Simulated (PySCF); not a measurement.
The calculation's input:

```
{"job": {"kind": "nmr", "xc": "PBE0", "basis": "pcSseg-1"}, "charge": 0, "multiplicity": 1}
O      1.551879    -0.945905     0.654963
C      1.467106     0.082411     0.054532
O      0.352316     0.637154    -0.347794
Si    -1.160166    -0.024264    -0.071673
H      2.340637     0.694129    -0.235315
H     -1.225033    -1.328139    -0.720375
H     -1.370682    -0.115842     1.367851
H     -1.947000     1.009869    -0.726753
```

Launched as:

```sh
OMP_NUM_THREADS=1 python probes_run.py task.json out
```

Geometry: GFN2-xTB.

Theory: PySCF 2.14.0, PBE0/pcSseg-1, SCF density, gas phase, non-relativistic.

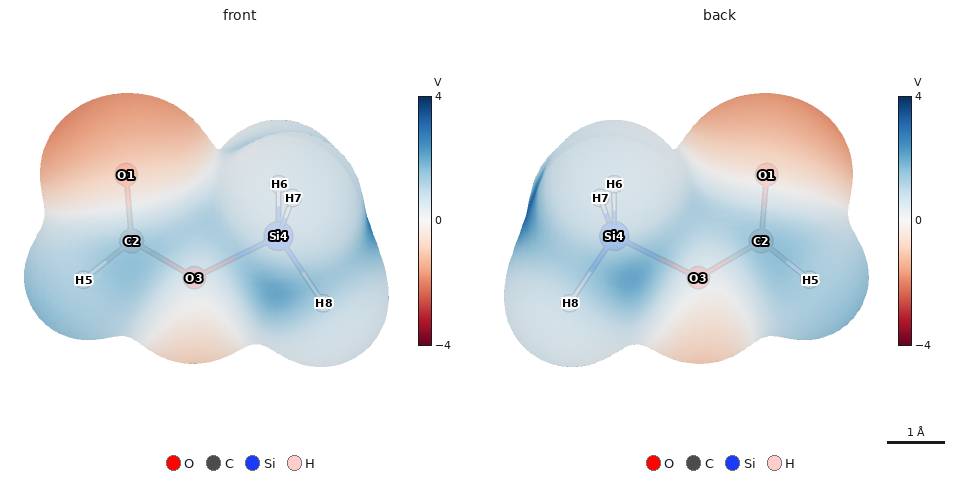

CH4O2Si. The molecular electrostatic potential painted on the density surface at 0.004 e/bohr³, seen from the front and from behind; red is negative and blue positive.

> Where is the surface potential most negative and most positive?

The most negative region (about −1.8 V, or −42 kcal/mol for a unit charge) lies over O1, the most positive (about +3.1 V, or +71 kcal/mol for a unit charge) over Si4. O1 is a likely acceptor of a hydrogen bond.

> What dipole moment does the calculation give?

Its dipole moment is 1.90 D.

Cost: the PBE0/pcSseg-1 NMR shielding run behind this (8 atoms in its input) took 28 s of wall time on one thread (processor not recorded).
